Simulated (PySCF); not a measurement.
Excited-state calculation of CH₈PS (charge +1)

System: CH₈PS, charge +1, SMILES CS.[PH4+].
Method: TDDFT CAM-B3LYP/def2-SVPD, vertical, gas phase, core orbitals frozen in the response (PySCF 2.14.0).

The geometry comes from this level: PBE0-D3(BJ)/def2-SVPD.

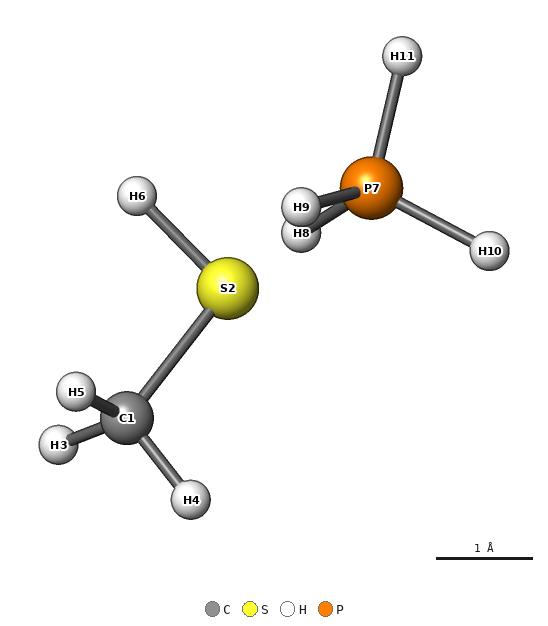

*The structure as given in the input (ball-and-stick view, seen at a tilt; atoms are numbered from 1 in the order of the input).*

Key numbers

| quantity | value |
| --- | --- |
| outcome | converged |
| total energy | −781.894829 hartree |
| HOMO | −13.13 eV |
| LUMO | −3.84 eV |
| mean polarisability | 65.73 a.u. |
| lowest singlet excitation | 5.92 eV |
| hardware | 1 CPU thread, shared host |
| wall time | 10 s |
| peak memory | 0.61 GiB |

Input
```
{"job": {"kind": "uv", "xc": "CAM-B3LYP", "basis": "def2-SVPD", "nstates": 6, "ntriplets": 2}, "charge": 1, "multiplicity": 1, "parts": [{"atoms": "0-5", "charge": 0, "multiplicity": 1}, {"atoms": "6-10", "charge": 1, "multiplicity": 1}]}
C     -0.557341     0.062819    -0.110861
S      1.006054    -0.470800    -0.864691
H     -0.465099     1.108347     0.205428
H     -1.321331    -0.003791    -0.895411
H     -0.836934    -0.569566     0.740192
H      1.789406    -0.415749     0.238125
P      0.556840    -3.894290    -0.987382
H      0.757818    -2.330907    -0.878027
H     -0.286053    -4.457070    -0.004377
H     -0.001846    -4.304433    -2.217442
H      1.764549    -4.617672    -0.882151
```

The first line tells a small driver script what to run in PySCF; the rest is the geometry in Å.

Run as:
```bash
OMP_NUM_THREADS=1 python <driver script> task.json out
```

The program's output
```
coarse grid: 9296 points
cycle   1  E = -781.7873212669  dE =  8.939e-02  |g| = 2.429e-01  |ddm| = 3.296e+00
cycle   2  E = -781.8081077257  dE = -2.079e-02  |g| = 1.321e-01  |ddm| = 7.272e-01
cycle   3  E = -781.8136616373  dE = -5.554e-03  |g| = 2.486e-02  |ddm| = 3.755e-01
cycle   4  E = -781.8138496370  dE = -1.880e-04  |g| = 8.035e-03  |ddm| = 6.566e-02
cycle   5  E = -781.8138689993  dE = -1.936e-05  |g| = 1.628e-03  |ddm| = 2.054e-02
cycle   6  E = -781.8138699661  dE = -9.668e-07  |g| = 5.296e-04  |ddm| = 4.309e-03
final grid: 77856 points
cycle   7  E = -781.8948274926  dE = -9.200e-06  |g| = 2.048e-03  |ddm| = 2.908e-02
cycle   8  E = -781.8948276297  dE = -1.372e-07  |g| = 1.968e-03  |ddm| = 5.579e-03
cycle   9  E = -781.8948286180  dE = -9.883e-07  |g| = 9.701e-05  |ddm| = 2.275e-03
cycle  10  E = -781.8948286220  dE = -4.063e-09  |g| = 4.215e-05  |ddm| = 2.727e-04
cycle  11  E = -781.8948286227  dE = -6.962e-10  |g| = 8.338e-06  |ddm| = 9.984e-05
converged SCF energy = -781.8948286227

Static polarisability (au): isotropic 65.734, principal 49.982 56.964 90.258

Singlet excitations
state   eV       nm        f      main configurations
  1   5.9173    209.5   0.00420   H->L 0.74, H->L+4 0.20
  2   6.3854    194.2   0.00525   H->L+1 0.95
  3   6.5749    188.6   0.00344   H->L+2 0.51, H->L+4 0.26, H->L 0.12
  4   6.9460    178.5   0.00049   H->L+4 0.40, H->L+2 0.20, H->L+3 0.11
  5   7.2752    170.4   0.85530   H->L+3 0.72, H->L+2 0.18
  6   7.5524    164.2   0.07346   H->L+5 0.79

Triplet excitations (Tamm-Dancoff, eV): 5.5293 5.7653

== part 1 alone, relaxed ==
coarse grid: 5192 points
cycle   1  E = -438.4785947721  dE = -5.276e-02  |g| = 1.656e-01  |ddm| = 2.393e+00
cycle   2  E = -438.4865591555  dE = -7.964e-03  |g| = 1.022e-01  |ddm| = 4.072e-01
cycle   3  E = -438.4897034425  dE = -3.144e-03  |g| = 1.442e-02  |ddm| = 1.709e-01
cycle   4  E = -438.4897716553  dE = -6.821e-05  |g| = 5.306e-03  |ddm| = 3.000e-02
cycle   5  E = -438.4897793647  dE = -7.709e-06  |g| = 1.713e-03  |ddm| = 9.285e-03
final grid: 44448 points
cycle   6  E = -438.5332487257  dE = -7.174e-06  |g| = 6.733e-04  |ddm| = 1.696e-02
cycle   7  E = -438.5332488807  dE = -1.550e-07  |g| = 3.072e-04  |ddm| = 1.969e-03
cycle   8  E = -438.5332489113  dE = -3.055e-08  |g| = 1.268e-04  |ddm| = 5.589e-04
cycle   9  E = -438.5332489159  dE = -4.667e-09  |g| = 4.097e-05  |ddm| = 1.933e-04
cycle  10  E = -438.5332489165  dE = -5.608e-10  |g| = 5.811e-06  |ddm| = 6.602e-05
converged SCF energy = -438.5332489165

Static polarisability (au): isotropic 36.332, principal 33.406 33.540 42.050

Singlet excitations
state   eV       nm        f      main configurations
  1   5.4333    228.2   0.00639   H->L 0.85, H->L+4 0.09
  2   6.1149    202.8   0.03167   H->L+1 0.90
  3   7.2195    171.7   0.01935   H->L+2 0.66, H->L+4 0.19
  4   7.4890    165.6   0.00202   H->L+4 0.49, H->L+2 0.32, H->L+5 0.10
  5   7.6077    163.0   0.04349   H->L+3 0.96
  6   8.3502    148.5   0.03008   H-1->L 0.80, H->L+6 0.11

Triplet excitations (Tamm-Dancoff, eV): 5.0332 5.6237

== part 2 alone, relaxed ==
coarse grid: 4104 points
cycle   1  E = -343.2813954513  dE =  1.339e-01  |g| = 2.342e-01  |ddm| = 1.795e+00
cycle   2  E = -343.3013787685  dE = -1.998e-02  |g| = 1.089e-01  |ddm| = 6.264e-01
cycle   3  E = -343.3048396899  dE = -3.461e-03  |g| = 1.198e-02  |ddm| = 3.353e-01
cycle   4  E = -343.3048885869  dE = -4.890e-05  |g| = 1.611e-03  |ddm| = 2.726e-02
cycle   5  E = -343.3048900235  dE = -1.437e-06  |g| = 1.325e-04  |ddm| = 6.210e-03
final grid: 33416 points
cycle   6  E = -343.3423992256  dE = -1.001e-06  |g| = 2.028e-04  |ddm| = 9.586e-03
cycle   7  E = -343.3423992406  dE = -1.500e-08  |g| = 2.905e-05  |ddm| = 6.063e-04
cycle   8  E = -343.3423992413  dE = -6.284e-10  |g| = 5.251e-06  |ddm| = 7.792e-05
converged SCF energy = -343.3423992413

Static polarisability (au): isotropic 20.996, principal 20.995 20.996 20.996

Singlet excitations
state   eV       nm        f      main configurations
  1  11.2327    110.4   0.00000   H-1->L 0.49, H->L+1 0.47
  2  11.2328    110.4   0.00000   H-2->L 0.45, H->L+2 0.40
  3  11.2328    110.4   0.00000   H-2->L+1 0.44, H-1->L+2 0.40
  4  11.4908    107.9   0.00000   H->L 0.54, H-1->L+1 0.23
  5  11.4909    107.9   0.00000   H-2->L+2 0.52, H-1->L+1 0.29
  6  12.1530    102.0   0.02541   H->L+3 0.62, H-1->L+3 0.17

Triplet excitations (Tamm-Dancoff, eV): 9.9680 10.0629
```

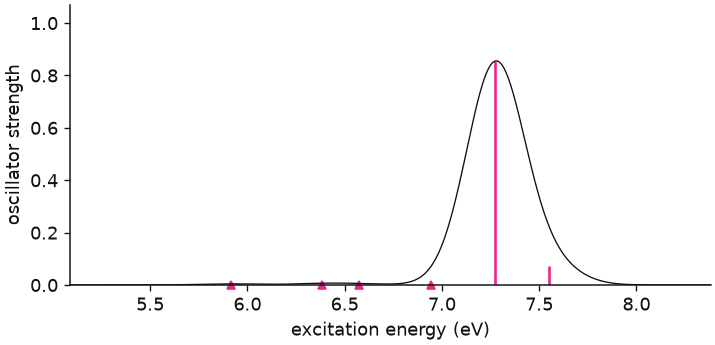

*Computed excitations as sticks (degenerate states added up, dark ones marked on the axis), with a Gaussian envelope of 0.35 eV full width at half maximum, scaled to the tallest.*

Of the 6 states the lowest lies at 5.92 eV (f = 0.004); the strongest line is at 7.28 eV, or 170 nm (f = 0.855).

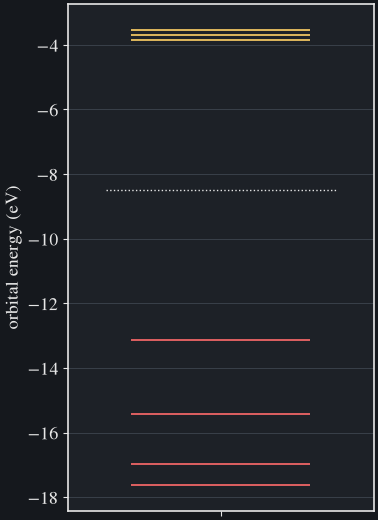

*Orbital energies near the frontier; the dotted line parts filled from empty levels, and levels within 0.02 eV of each other stand side by side.*

Highest filled −13.13 eV, lowest empty −3.84 eV, 9.29 eV apart.

Hardware: one thread of Arm Neoverse V2. The machine was shared with other jobs.
